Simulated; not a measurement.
# States layer by layer in Sr/Ag(100)

The density of states of Sr/Ag(100), projected onto the atoms of each layer (PBE, 5 × 5 k-points in the plane). Symbols along the top name the layers, the dashed line is the Fermi level. The brightest or darkest 1 % of values share one colour.

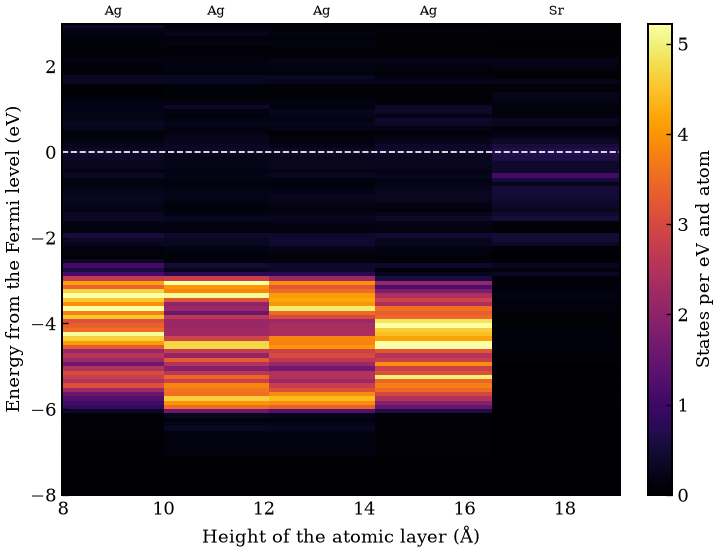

Within 1 eV of the Fermi level the Sr layer at 17.8 Å has the most states, 0.42 per eV and atom, and the Ag layers at 11.0 and 13.2 Å the fewest, 0.21. There is one Sr atom to 16.7 Å² of surface. Sr sits on the upper face alone, in hollows; whether it would rather sit elsewhere isn't told here. The lower face is bare. Only some of the empty bands were computed, so the map stops below the last of them and may lack states near its top.

Measured cost: 4 min on 4 threads of Arm Neoverse V1, shared host (relaxation of atoms and DOS, PBE, SrAg8, 18 atoms, k-mesh 5×5×1, cutoff 420 eV).
